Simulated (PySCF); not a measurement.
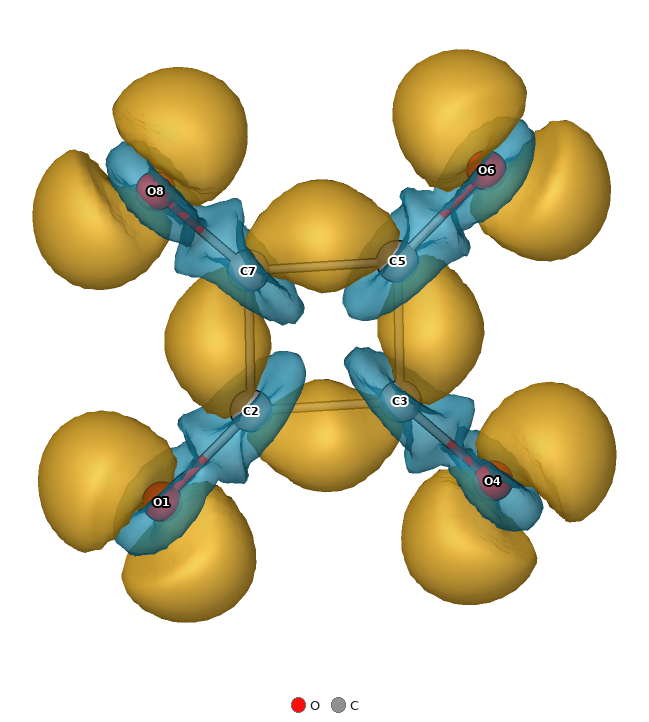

Figure. C4O4, charge −2, SMILES `O=C1C(=O)C([O-])=C1[O-]`. Fukui function f⁻ = ρ(N) − ρ(N−1) at fixed geometry, surfaces at ±0.015 e/Å³ (yellow positive, teal negative).

Computed with PySCF, B3LYP/6-31+G*, geometry: GFN2-xTB. The highest occupied orbitals have positive energy: in the gas phase this ion holds its electrons only through the finite basis. This is a single-reference result, which may miss multireference character in this system. No frequency check shows the geometry to be a minimum.

**On which atoms does the density change most on removal of an electron?**

f⁻ (Hirshfeld-condensed) is largest on O1, O4, O6 and O8 (0.17 each); the vertical detachment energy is −1.64 eV (the stability of the anion's solution wasn't checked). Condensed values hint at sites of electrophilic attack but needn't mark the atom that reacts. Orbital relaxation makes it negative in places (0.17 e in all).

The PySCF run behind this (8 atoms in its input) needed 97 s of wall time on one thread of Arm Neoverse V1. The host was shared with other jobs.
